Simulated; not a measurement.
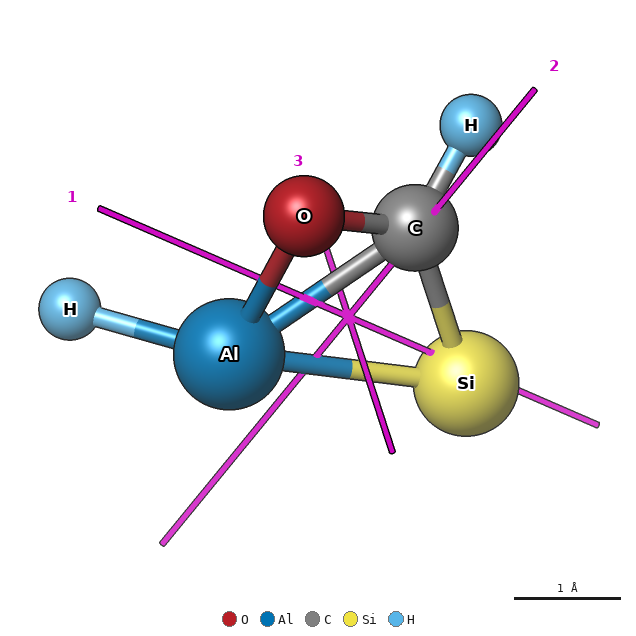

The three principal axes of inertia are drawn and numbered. Depth is shown by fading: the farther an atom, the more it takes the colour of the background. State: charge −1, singlet. The geometry was computed by an optimisation with PBE-D4/def2-SVPD. No frequency run is at hand to confirm it as a minimum. Masses are those of the most abundant isotopes; constants are for the rigid equilibrium geometry.

### Which line is the a axis (least moment of inertia), which b and which c?

a is line 1, b is line 2, c is line 3; the moments are 58.7, 109, 163 u Å².

### What kind of rotor is it, and what are its rotational constants in MHz?

An asymmetric top (C1): A = 8605, B = 4631, C = 3108 MHz. Ray's parameter κ is −0.45, nearer the prolate limit.

Timing: the calculation behind this (6 atoms in its input) needed 34 s of wall time on 2 threads of Arm Neoverse V2. The host was shared, so the time is rough. The program was a development build.
